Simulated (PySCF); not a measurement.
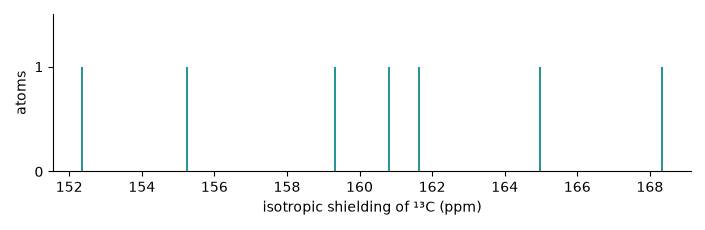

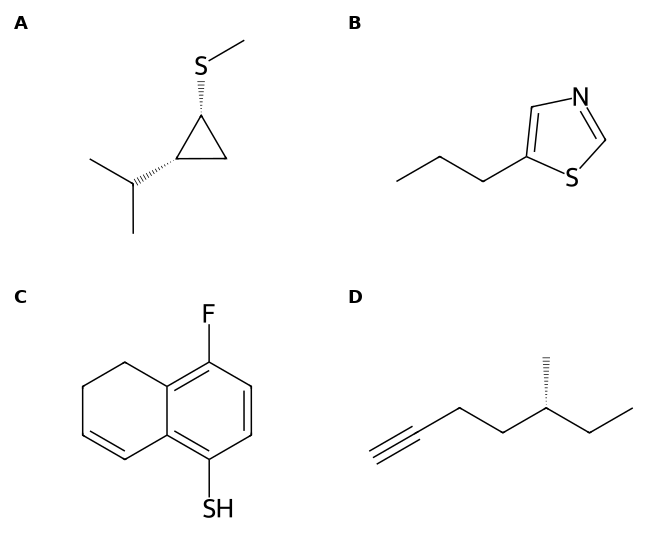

The sticks are computed shieldings of one of the molecules, for one fixed geometry (PBE0-D3(BJ)/def2-SVP) with near-equal lines merged to their mean. Low shielding means a high chemical shift. Method: GIAO PBE0/pcSseg-1 NMR shielding, non-relativistic, IEF-PCM chloroform (PySCF 2.14.0).

**Match the spectrum to a structure.**

A, `CS[C@@H]1C[C@@H]1C(C)C`. Its 7 C atoms give lines at 152.4, 155.2, 159.3, 160.8, 161.6, 165.0, 168.3 ppm.

Cost: 4 timed runs behind this (PBE0/pcSseg-1 NMR shielding; inputs of 17 to 22 atoms) took 74 s to 2.9 min of wall time each, on one thread (processor not recorded).
